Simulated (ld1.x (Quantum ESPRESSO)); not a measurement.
**Pseudopotential generation for fluorine: PAW, PBE**

Task: generate the file, and judge it by its errors in other configurations, its logarithmic derivatives, its ghosts and its cutoff.

The numbers are computed with ld1.x (Quantum ESPRESSO) 7.5 (PBE, scalar-relativistic, spin-unpolarised reference atom).

## Step 1: Starting point

The settings as typed:

* element: fluorine (F, Z = 9)
* type: PAW
* frozen core: [He]
* valence charge: 7
* reference configuration: 2s2 2p5
* partial waves: 2s (bound): rcut 0.50, rcutus 0.65 bohr; 2s channel at -0.05 Ry: rcut 0.50, rcutus 0.65 bohr; 2p (bound): rcut 1.20, rcutus 1.40 bohr; 2p channel at -0.25 Ry: rcut 1.20, rcutus 1.40 bohr; 3d channel at 0.45 Ry: rcut 1.05, rcutus 1.45 bohr; 3d channel at 0.8 Ry: rcut 1.05, rcutus 1.45 bohr
* local potential: all-electron potential smoothed inside 0.65 bohr (lloc = -1)
* core correction: Bessel-smoothed model core inside 0.35 bohr
* augmentation charge: PSQ, inside the norm-conserving radii

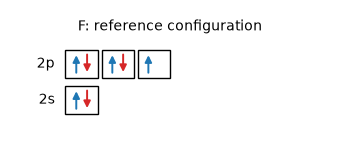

The outer shells as boxes. The arrows follow Hund's rule for the drawing; the calculation itself is spin-unpolarised.

The nodes and maxima of the atom's own shells, from an earlier all-electron run, set the scale for the radii.

All-electron outer shells of the reference configuration (PBE, scalar-relativistic, ld1.x):

```csv
shell,level (eV),outermost node (bohr),outermost maximum (bohr)
1s,-663.37,–,0.11
2s,-29.90,0.24,0.76
2p,-11.11,–,0.71
```

## Step 2: The generation run

File F.in:

```
 &input
   title='F', zed=9., rel=1, dft='PBE', iswitch=3,
   config='[He] 2s2 2p5 3d-2',
   nld=3, rlderiv=1.60, eminld=-4.0, emaxld=5.0, deld=0.02
 /
 &inputp
   pseudotype=3, lpaw=.true., tm=.true., lloc=-1, rcloc=0.65,
   nlcc=.true., new_core_ps=.true., rcore=0.35,
   which_augfun='PSQ', rmatch_augfun_nc=.true.,
   file_pseudopw='F.UPF', file_wfcaegen='ae.wfc', file_wfcncgen='nc.wfc', file_beta='beta', file_chi='chi', file_wfcusgen='us.wfc'
 /
6
2S  1  0   2.00   0.00  0.50  0.65  0.0
2S  1  0   0.00  -0.05  0.50  0.65  0.0
2P  2  1   5.00   0.00  1.20  1.40  0.0
2P  2  1   0.00  -0.25  1.20  1.40  0.0
3D  3  2  -2.00   0.45  1.05  1.45  0.0
3D  3  2  -2.00   0.80  1.05  1.45  0.0
 &test
   configts(1)='2s2 2p5'
 /
```

Started as:

```bash
$ ld1.x < F.in > F.out
```

What the program wrote to F.out (without the banner and most projector matrices):

```text
     Program LD1 v.7.5
     --------------------------- All-electron run ----------------------------

     F
     scalar relativistic calculation

     atomic number is  9.00
     dft =PBE   lsd =0 sic =0 latt =0  beta=0.20 tr2=1.0E-14
     Exchange-correlation= PBE
                           (   1   4   3   4   0   0   0)
     mesh =1105 r(mesh) =  99.76081 a.u. xmin = -7.00 dx = 0.01250
     1 Ry =  13.60569312 eV, c = 137.03599908

     n l     nl                  e(Ry)          e(Ha)          e(eV)
     1 0     1S 1( 2.00)       -48.7570       -24.3785      -663.3734
     2 0     2S 1( 2.00)        -2.1976        -1.0988       -29.8996
     2 1     2P 1( 5.00)        -0.8167        -0.4083       -11.1117

     final scf error:  6.3E-15 reached in  26 iterations

     Etot =    -199.489330 Ry,     -99.744665 Ha,   -2714.190600 eV

     Ekin =     199.322998 Ry,      99.661499 Ha,    2711.927538 eV
     Encl =    -477.724055 Ry,    -238.862027 Ha,   -6499.766885 eV
     Eh   =      99.339620 Ry,      49.669810 Ha,    1351.584389 eV
     Exc  =     -20.427893 Ry,     -10.213946 Ha,    -277.935642 eV

     normalization and overlap integrals

     s(1S/1S) =  1.000000  <r> =   0.1763  <r2> =    0.0420  r(max) =   0.1139
     s(2S/2S) =  1.000000  <r> =   1.0034  <r2> =    1.2282  r(max) =   0.7617
     s(2P/2P) =  1.000000  <r> =   1.1050  <r2> =    1.6384  r(max) =   0.7066

     ------------------------ End of All-electron run ------------------------

     --------------------- Generating PAW atomic setup --------------------

      Generating local potential from pseudized AE potential:
      Matching radius rcloc =   0.6500

      Local pseudo, rcloc= 0.656 Estimated cut-off energy=    55.98 Ry

      Computing core charge for nlcc:

       r > 0.35 : true rho core
      Core charge pseudized with two Bessel functions
      Integrated core pseudo-charge :   1.10
      Wfc-us  2S rcutus= 0.656  Estimated cut-off energy=    99.70 Ry
      Wfc-us  2S rcutus= 0.656  Estimated cut-off energy=   102.86 Ry
      Wfc-us  2P rcutus= 1.388  Estimated cut-off energy=    41.03 Ry
      Wfc-us  2P rcutus= 1.388  Estimated cut-off energy=    44.81 Ry
      Wfc-us  3D rcutus= 1.459  Estimated cut-off energy=    47.84 Ry
      Wfc-us  3D rcutus= 1.459  Estimated cut-off energy=    48.15 Ry

     Required augmentation: PSQ   radius:    1.450000

     Q pseudized with Bessel functions
     Expected ecutrho=     887.4164 due to l1=  0   l2=  2

     Estimated PAW energy =  -59.076593 Ryd

     The PAW screened D coefficients
     2.32073     2.51763     0.00000     0.00000     0.00000     0.00000
     2.51763     2.73030     0.00000     0.00000     0.00000     0.00000
     0.00000     0.00000    -0.70960    -0.40174     0.00000     0.00000
     0.00000     0.00000    -0.40174    -0.22309     0.00000     0.00000
     0.00000     0.00000     0.00000     0.00000    -0.00378    -0.00402
     0.00000     0.00000     0.00000     0.00000    -0.00402    -0.00416

     The PAW descreened D coefficients (US)
     2.01537     2.15392     0.00000     0.00000     0.00000     0.00000
     2.15392     2.30111     0.00000     0.00000     0.00000     0.00000
     0.00000     0.00000     2.41302     1.74961     0.00000     0.00000
     0.00000     0.00000     1.74961     1.17550     0.00000     0.00000
     0.00000     0.00000     0.00000     0.00000     0.00481     0.00608
     0.00000     0.00000     0.00000     0.00000     0.00608     0.00754

     ------------------- End of pseudopotential generation -------------------

     [... the all-electron block is printed once more ...]


     Computing logarithmic derivative in   1.60247
     Computing logarithmic derivative in   1.60247
     Computing the partial wave expansion
     R is outside the sphere for l=    0 j= 0.00
     R is outside the sphere for l=    0 j= 0.00
     R is outside the sphere for l=    1 j= 0.00
     R is outside the sphere for l=    1 j= 0.00
     R is outside the sphere for l=    2 j= 0.00
     R is outside the sphere for l=    2 j= 0.00

     ---------------------- Testing the pseudopotential ----------------------

     F
     scalar relativistic calculation

     atomic number is  9.00   valence charge is  7.00
     dft = SLA  PW   PBX  PBC   lsd =0 sic =0 latt =0  beta=0.20 tr2=1.0E-14
     mesh =1105 r(mesh) =  99.76081 xmin = -7.00 dx = 0.01250

     n l     nl             e AE (Ry)        e PS (Ry)    De AE-PS (Ry)
     1 0     2S   1( 2.00)       -2.19758       -2.19765        0.00007
     2 1     2P   1( 5.00)       -0.81670       -0.81670        0.00000

     eps = 2.9E-15  iter =  4

     Etot =    -199.489330 Ry,     -99.744665 Ha,   -2714.190600 eV
     Etotps =   -59.076738 Ry,     -29.538369 Ha,    -803.779966 eV

     Ekin =      50.391582 Ry,      25.195791 Ha,     685.612401 eV
     Encl =    -131.495761 Ry,     -65.747880 Ha,   -1789.090970 eV
     Ehrt =      42.455332 Ry,      21.227666 Ha,     577.634219 eV
     Ecxc =     -20.427891 Ry,     -10.213945 Ha,    -277.935616 eV
     (Ecc =      -3.615170 Ry,      -1.807585 Ha,     -49.186894 eV)

     ---------------------- End of pseudopotential test ----------------------
```

Run time: 1.4 s. Hardware: 1 thread of Neoverse-V1, shared host. This counts the later configuration tests of the new file too.

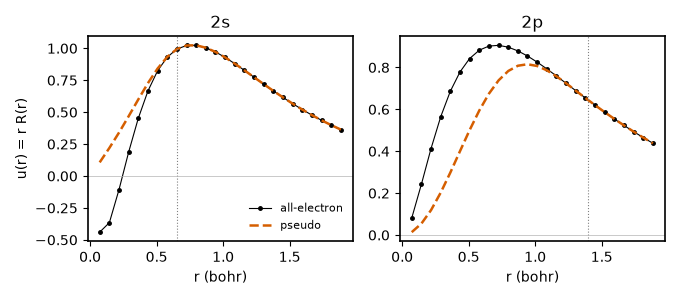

All-electron and pseudo partial waves (2s, 2p), with the matching radii dotted. The curves join 26 sampled radii.

## Step 3: Testing the new file in other configurations

File F.test.in:

```
 &input
   title='F', zed=9., rel=1, dft='PBE', iswitch=2,
   config='[He] 2s2 2p5 3d-2'
 /
 &test
   file_pseudo='F.UPF', nconf=8,
   configts(1)='2s2 2p5',
   configts(2)='2s2 2p4',
   configts(3)='2s2 2p3',
   configts(4)='2s2 2p2',
   configts(5)='2s1 2p6',
   configts(6)='2s1 2p5',
   configts(7)='2s2 2p1',
   configts(8)='2s2 2p4.5'
 /
```

Started as:

```bash
$ ld1.x < F.test.in > F.test.out
```

F.test.out, the pseudopotential blocks:

```text
     ---------------------- Testing the pseudopotential ----------------------

     F
     scalar relativistic calculation

     atomic number is  9.00   valence charge is  7.00
     dft =SLA  PW   PBX  PBC   lsd =0 sic =0 latt =0  beta=0.20 tr2=1.0E-14
     mesh =1105 r(mesh) =  99.76081 xmin = -7.00 dx = 0.01250

     n l     nl             e AE (Ry)        e PS (Ry)    De AE-PS (Ry)
     1 0     2S   1( 2.00)       -2.19758       -2.19765        0.00007
     2 1     2P   1( 5.00)       -0.81670       -0.81670        0.00000

     eps = 2.9E-15  iter =  4

     Etot =    -199.489330 Ry,     -99.744665 Ha,   -2714.190600 eV
     Etotps =   -59.076738 Ry,     -29.538369 Ha,    -803.779966 eV

     Ekin =      50.391582 Ry,      25.195791 Ha,     685.612401 eV
     Encl =    -131.495761 Ry,     -65.747880 Ha,   -1789.090970 eV
     Ehrt =      42.455332 Ry,      21.227666 Ha,     577.634219 eV
     Ecxc =     -20.427891 Ry,     -10.213945 Ha,    -277.935616 eV
     (Ecc =      -3.615170 Ry,      -1.807585 Ha,     -49.186894 eV)

     ---------------------- End of pseudopotential test ----------------------

     ---------------------- Testing the pseudopotential ----------------------

     F
     [...]
     n l     nl             e AE (Ry)        e PS (Ry)    De AE-PS (Ry)
     1 0     2S   1( 2.00)       -3.48292       -3.48270       -0.00022
     2 1     2P   1( 4.00)       -2.08065       -2.07955       -0.00110

     eps = 7.0E-15  iter = 11

     Etot =    -198.064175 Ry,     -99.032088 Ha,   -2694.800384 eV
     Etotps =   -57.652025 Ry,     -28.826012 Ha,    -784.395755 eV
     dEtot_ae =       1.425155 Ry
     dEtot_ps =       1.424713 Ry,   Delta E=       0.000441 Ry

     [...]
     ---------------------- End of pseudopotential test ----------------------

     ---------------------- Testing the pseudopotential ----------------------

     F
     [...]
     n l     nl             e AE (Ry)        e PS (Ry)    De AE-PS (Ry)
     1 0     2S   1( 2.00)       -4.99731       -4.99792        0.00060
     2 1     2P   1( 3.00)       -3.60167       -3.60070       -0.00098

     eps = 9.1E-15  iter = 10

     Etot =    -195.242940 Ry,     -97.621470 Ha,   -2656.415526 eV
     Etotps =   -54.831852 Ry,     -27.415926 Ha,    -746.025349 eV
     dEtot_ae =       4.246390 Ry
     dEtot_ps =       4.244886 Ry,   Delta E=       0.001504 Ry

     [...]
     ---------------------- End of pseudopotential test ----------------------

     ---------------------- Testing the pseudopotential ----------------------

     F
     [...]
     n l     nl             e AE (Ry)        e PS (Ry)    De AE-PS (Ry)
     1 0     2S   1( 2.00)       -6.70364       -6.70667        0.00303
     2 1     2P   1( 2.00)       -5.34782       -5.34897        0.00115

     eps = 7.6E-15  iter = 12

     Etot =    -190.786158 Ry,     -95.393079 Ha,   -2595.777923 eV
     Etotps =   -50.374898 Ry,     -25.187449 Ha,    -685.385409 eV
     dEtot_ae =       8.703171 Ry
     dEtot_ps =       8.701839 Ry,   Delta E=       0.001332 Ry

     [...]
     ---------------------- End of pseudopotential test ----------------------

     ---------------------- Testing the pseudopotential ----------------------

     F
     [...]
     n l     nl             e AE (Ry)        e PS (Ry)    De AE-PS (Ry)
     1 0     2S   1( 1.00)       -2.23280       -2.23317        0.00037
     2 1     2P   1( 6.00)       -0.84819       -0.84857        0.00038

     eps = 5.6E-15  iter = 10

     Etot =    -198.106554 Ry,     -99.053277 Ha,   -2695.376983 eV
     Etotps =   -57.693993 Ry,     -28.846996 Ha,    -784.966762 eV
     dEtot_ae =       1.382775 Ry
     dEtot_ps =       1.382745 Ry,   Delta E=       0.000030 Ry

     [...]
     ---------------------- End of pseudopotential test ----------------------

     ---------------------- Testing the pseudopotential ----------------------

     F
     [...]
     n l     nl             e AE (Ry)        e PS (Ry)    De AE-PS (Ry)
     1 0     2S   1( 1.00)       -3.49542       -3.49543        0.00001
     2 1     2P   1( 5.00)       -2.08974       -2.08941       -0.00033

     eps = 5.2E-15  iter = 10

     Etot =    -196.660171 Ry,     -98.330085 Ha,   -2675.697932 eV
     Etotps =   -56.247459 Ry,     -28.123729 Ha,    -765.285660 eV
     dEtot_ae =       2.829159 Ry
     dEtot_ps =       2.829279 Ry,   Delta E=      -0.000120 Ry

     [...]
     ---------------------- End of pseudopotential test ----------------------

     ---------------------- Testing the pseudopotential ----------------------

     F
     [...]
     n l     nl             e AE (Ry)        e PS (Ry)    De AE-PS (Ry)
     1 0     2S   1( 2.00)       -8.57765       -8.58295        0.00530  !
     2 1     2P   1( 1.00)       -7.29740       -7.29963        0.00223

     eps = 2.2E-15  iter =  9

     Etot =    -184.479831 Ry,     -92.239915 Ha,   -2509.975963 eV
     Etotps =   -44.066348 Ry,     -22.033174 Ha,    -599.553203 eV
     dEtot_ae =      15.009499 Ry
     dEtot_ps =      15.010390 Ry,   Delta E=      -0.000891 Ry

     [...]
     ---------------------- End of pseudopotential test ----------------------

     ---------------------- Testing the pseudopotential ----------------------

     F
     [...]
     n l     nl             e AE (Ry)        e PS (Ry)    De AE-PS (Ry)
     1 0     2S   1( 2.00)       -2.80814       -2.80801       -0.00012
     2 1     2P   1( 4.50)       -1.41356       -1.41300       -0.00056

     eps = 1.2E-15  iter = 11

     Etot =    -198.934914 Ry,     -99.467457 Ha,   -2706.647396 eV
     Etotps =   -58.522405 Ry,     -29.261202 Ha,    -796.237877 eV
     dEtot_ae =       0.554415 Ry
     dEtot_ps =       0.554333 Ry,   Delta E=       0.000082 Ry

     [...]
     ---------------------- End of pseudopotential test ----------------------
```

The tests as a table, with energies relative to 2s2 2p5.

```csv
valence configuration,charge,ΔE all-electron (eV),error AE − PS (meV)
2s2 2p4,+1,19.390,+6.0
2s2 2p3,+2,57.775,+20
2s2 2p2,+3,118.413,+18
2s1 2p6,0,18.814,+0.4
2s1 2p5,+1,38.493,-1.6
2s2 2p1,+4,204.215,-12
2s2 2p4.5,+0.5,7.543,+1.1
```

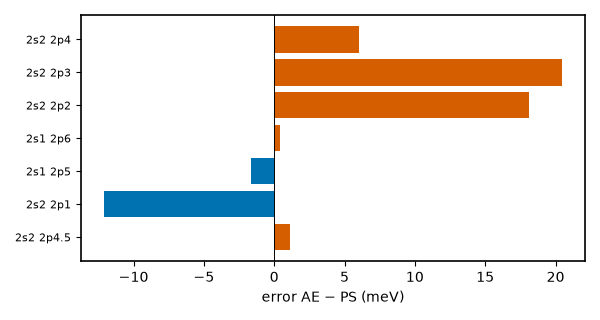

Error of the potential in each test configuration.

## Step 4: Does it scatter like the atom?

Taken from the files of the generation run. The phase is arctan(r·u′/u) with u = r·R, unwrapped, with energies in Ry. A pole is an energy at which the radial function vanishes at the test radius. The pseudo phase is shifted by a multiple of π to meet the all-electron one at the reference energy. Levels narrower than the energy grid can be missing from the poles. Left out: d, where the overlap operator is not positive , so their phases aren't trusted. The last column is the largest difference on the grid between −1 and +1 Ry.

```tsv
channel	radius (bohr)	reference (Ry)	poles AE	poles PS	window around the reference with phases within 0.05 rad (Ry)	largest difference near zero (rad)
s	1.60	-2.20	-1.21	-1.21	the whole range	0.000
p	1.60	-0.82	0.19	0.19	the whole range	0.000
```

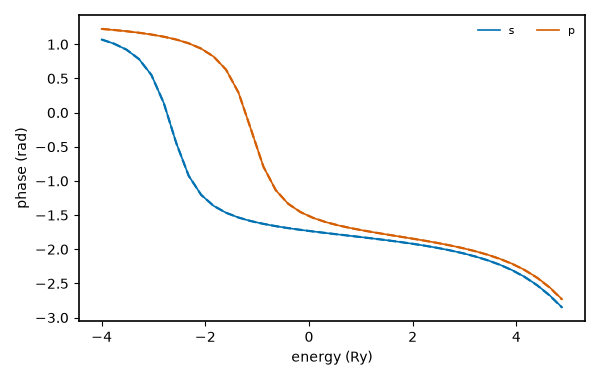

All-electron (solid) and pseudo (dashed) phases against energy.

## Step 5: Plane-wave convergence, by spherical Bessel functions

A separate test, outside the generator: the pseudo-atom's Hamiltonian at the reference potential is diagonalised in spherical Bessel functions j_l(qr) that vanish at 20 bohr, with q² up to the cutoff.

No cutoffs are read. The overlap operator is not positive in d (lowest eigenvalue -7.809), so the test is not defined there. The ghost test is not conclusive.

## Step 6: Summary of results

```
                                                quantity                 value
                                                 cutoffs        not determined
                                            bound ghosts        not determined
                            largest test error (AE − PS)  +20 meV, for 2s2 2p3
largest phase difference near zero energy, channels read             0.000 rad
         lowest eigenvalue of the overlap (Bessel basis)            -7.809 (d)
               density cutoff estimated by the generator                887 Ry
```

The overlap operator is not positive definite in d, so a plane-wave run would break down once the basis is large enough. By total energies transferability is good: the largest error is 20 meV on 57.8 eV, for 2s2 2p3. No cutoffs are read. Ghosts could not be judged. Near zero energy the phases of the channels with partial waves that could be evaluated agree within 0.001 rad.
